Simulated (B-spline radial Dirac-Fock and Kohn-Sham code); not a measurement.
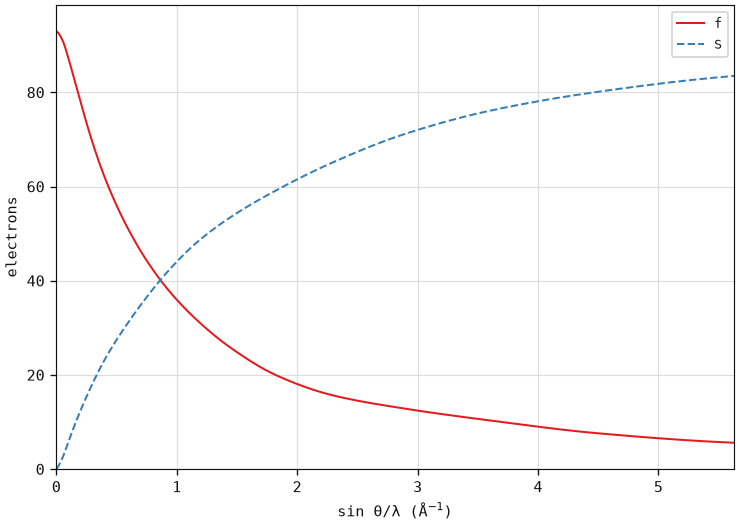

Fig. 1. The X-ray form factor f and the incoherent scattering function S against sin θ/λ. Species: atomic Np in the configuration [Rn] 5f4 6d2 7s1, which is not the ground configuration. Level of theory: the spherical Dirac–Fock density (average of configuration), S by Waller and Hartree; calculated with a radial B-spline solver.

What can be read from it?

f starts at 93, the number of electrons, falls to half near sin θ/λ = 0.70 Å⁻¹, and is 57.7 at sin θ/λ = 0.47 Å⁻¹ and 38.0 at sin θ/λ = 0.93 Å⁻¹. S rises from 0 to 26.2 at sin θ/λ = 0.47 Å⁻¹ and tends to 93. The initial fall is set by Σ⟨r²⟩ = 104 bohr².
